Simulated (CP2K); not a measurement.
# GFN2-xTB run of OsO4 (SMILES [O]=[Os](=[O])(=[O])=[O])

What is the energy change on altering one bond length of OsO4 at GFN2-xTB? 

The results are computed with CP2K 2026.2.

5 further runs of the same task are left out: 3 that didn't finish, 2 set aside as unsound or not needed.

**1. The structure to begin with**

OsO4 has 5 atoms, charge 0, and is taken as a singlet. SMILES: `[O]=[Os](=[O])(=[O])=[O]`. The coordinates come from a PBE0-D4/def2-TZVP relaxation.

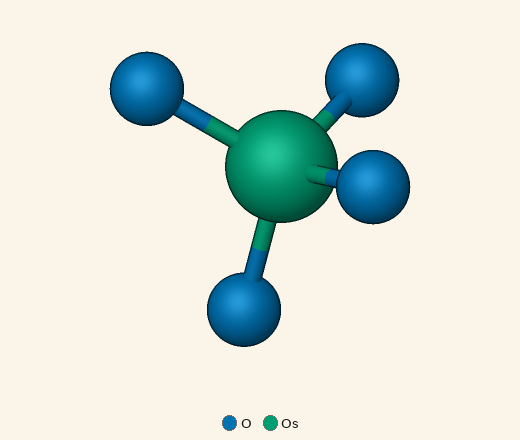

The structure, seen from a chosen angle (oxygen blue, osmium teal).

**2. The energy at GFN2-xTB**

Contents of job.inp:

```
&GLOBAL
  PROJECT job
  RUN_TYPE ENERGY
  PRINT_LEVEL MEDIUM
&END GLOBAL
&FORCE_EVAL
  METHOD Quickstep
  &DFT
    CHARGE 0
    MULTIPLICITY 1
    &QS
      METHOD XTB
      EPS_DEFAULT 1.0E-10
      &XTB
        GFN_TYPE TBLITE
        &TBLITE
          METHOD GFN2
        &END TBLITE
        CHECK_ATOMIC_CHARGES F
      &END XTB
    &END QS
    &POISSON
      PERIODIC NONE
      POISSON_SOLVER ANALYTIC
    &END POISSON
    &SCF
      SCF_GUESS ATOMIC
      EPS_SCF 1.0E-07
      MAX_SCF 150
      ADDED_MOS 8
      &DIAGONALIZATION
        ALGORITHM STANDARD
      &END DIAGONALIZATION
      &MIXING
        METHOD DIRECT_P_MIXING
        ALPHA 0.4
      &END MIXING
      &SMEAR ON
        METHOD FERMI_DIRAC
        ELECTRONIC_TEMPERATURE [K] 300
      &END SMEAR
    &END SCF
    &PRINT
      &MOMENTS
        PERIODIC F
        REFERENCE COM
        MAX_MOMENT 1
      &END MOMENTS
      &MO ON
        ENERGIES T
        OCCUPATION_NUMBERS T
        NDIGITS 6
        &EACH
          QS_SCF 0
        &END EACH
        ADD_LAST NUMERIC
      &END MO
      &HIRSHFELD OFF
      &END HIRSHFELD
    &END PRINT
  &END DFT
  &SUBSYS
    &CELL
      ABC [angstrom] 18.3 18.5 18.7
      PERIODIC NONE
    &END CELL
    &COORD
      SCALED T
      O    0.43700109   0.47274324   0.57274412
      Os   0.48573443   0.48004541   0.49628262
      O    0.56398743   0.43209838   0.50393556
      O    0.43601257   0.44743838   0.42725588
      O    0.50593607   0.56790162   0.48119545
    &END COORD
  &END SUBSYS
&END FORCE_EVAL
```

Command:

```sh
$ OMP_NUM_THREADS=1 cp2k.psmp job.inp > job.out
```

Output:

```text
CP2K| version string:                                       CP2K version 2026.2
[...]
 GLOBAL| Method name                                                        CP2K
[...]
 GLOBAL| Run type                                                         ENERGY
[...]
                             - Atoms:                                          5
[...]
                             - Spherical basis functions:                     25
[...]
 Number of electrons:                                                         32
[...]
  *** SCF run converged in    24 steps ***
[...]
  Fermi energy:                                                -0.36478965675594
[...]
 TB_DIPOLE| Moment [Debye]          0.00001571      -0.00000478      -0.00003031
 TB_DIPOLE| Derivative [a.u.]       0.00000000       0.00000000       0.00000000
[...]
 ENERGY| Total FORCE_EVAL ( QS ) energy [hartree]            -19.653822783405115
[...]
```

Run time: 0.22 s. Hardware: 1 thread of Arm Neoverse V2, shared host.

**3. The distorted shape**

Contents of gas.inp:

```
&GLOBAL
    PROJECT gas
    RUN_TYPE ENERGY
    PRINT_LEVEL MEDIUM
&END GLOBAL
&FORCE_EVAL
    METHOD QUICKSTEP
    &DFT
        CHARGE 0
        MULTIPLICITY 1
        &QS
            METHOD XTB
            EPS_DEFAULT 1.0E-10
            &XTB
                GFN_TYPE TBLITE
                &TBLITE
                    METHOD GFN2
                &END TBLITE
                CHECK_ATOMIC_CHARGES F
            &END XTB
        &END QS
        &POISSON
            PERIODIC NONE
            POISSON_SOLVER ANALYTIC
        &END POISSON
        &SCF
            SCF_GUESS ATOMIC
            EPS_SCF 1.0E-07
            MAX_SCF 150
            ADDED_MOS 8
            &DIAGONALIZATION
                ALGORITHM STANDARD
            &END DIAGONALIZATION
            &MIXING
                METHOD DIRECT_P_MIXING
                ALPHA 0.4
            &END MIXING
            &SMEAR ON
                METHOD FERMI_DIRAC
                ELECTRONIC_TEMPERATURE [K] 300
            &END SMEAR
        &END SCF
        &PRINT
            &MOMENTS
                PERIODIC F
                REFERENCE COM
                MAX_MOMENT 1
            &END MOMENTS
            &MO ON
                ENERGIES T
                OCCUPATION_NUMBERS T
                NDIGITS 6
                &EACH
                    QS_SCF 0
                &END EACH
                ADD_LAST NUMERIC
            &END MO
            &HIRSHFELD OFF
            &END HIRSHFELD
        &END PRINT
    &END DFT
    &SUBSYS
        &CELL
            ABC [angstrom] 18.8 18.5 19.4
            PERIODIC NONE
        &END CELL
        &COORD
            SCALED T
            O    0.42633681   0.46909238   0.58854397
            Os   0.49749138   0.48004541   0.47799211
            O    0.57366319   0.43209838   0.48536892
            O    0.44909191   0.44743838   0.41145603
            O    0.51715574   0.56790162   0.46344933
        &END COORD
    &END SUBSYS
&END FORCE_EVAL
```

Command:

```sh
$ OMP_NUM_THREADS=1 cp2k.psmp -i gas.inp -o gas.out
```

Output:

```text
CP2K| version string:                                       CP2K version 2026.2
[...]
 GLOBAL| Method name                                                        CP2K
[...]
 GLOBAL| Run type                                                         ENERGY
[...]
                             - Atoms:                                          5
[...]
                             - Spherical basis functions:                     25
[...]
 Number of electrons:                                                         32
[...]
  *** SCF run converged in    76 steps ***
[...]
  Fermi energy:                                                -0.40548889500908
[...]
 TB_DIPOLE| Moment [Debye]          1.70116601       0.25767982      -2.72744099
 TB_DIPOLE| Derivative [a.u.]       0.00000000       0.00000000       0.00000000
[...]
 ENERGY| Total FORCE_EVAL ( QS ) energy [hartree]            -19.439804645373105
[...]
```

Wall time 0.28 s (1 thread of Arm Neoverse V2, shared host).

**4. Results**

At GFN2-xTB:

```
                                                          quantity         value
                                         first shape: total energy  -19.65382 Eh
            first shape: dipole moment (from atomic charges alone)        0.00 D
                                          first shape: HOMO energy     -12.44 eV
                                          first shape: LUMO energy      -9.03 eV
                                        first shape: HOMO–LUMO gap       3.41 eV
                                    first shape: dispersion energy  -8.92 kJ/mol
                                     distorted shape: total energy  -19.43980 Eh
        distorted shape: dipole moment (from atomic charges alone)        3.22 D
                                      distorted shape: HOMO energy     -11.37 eV
                                      distorted shape: LUMO energy     -10.70 eV
                                    distorted shape: HOMO–LUMO gap       0.67 eV
                                distorted shape: dispersion energy  -8.05 kJ/mol
energy change with the O1–Os2 bond stretched from 1.691 to 2.536 Å      5.824 eV
```

**Reading.** With the O1–Os2 bond stretched from 1.691 to 2.536 Å the energy rises by 5.82 eV (562 kJ/mol). The first shape isn't relaxed at this level, so the change isn't measured from a minimum. A restricted reference can't describe the breaking bond well at this length. The dipole (distorted shape) comes from point charges on the atoms alone, without atomic dipoles, so it is partial.
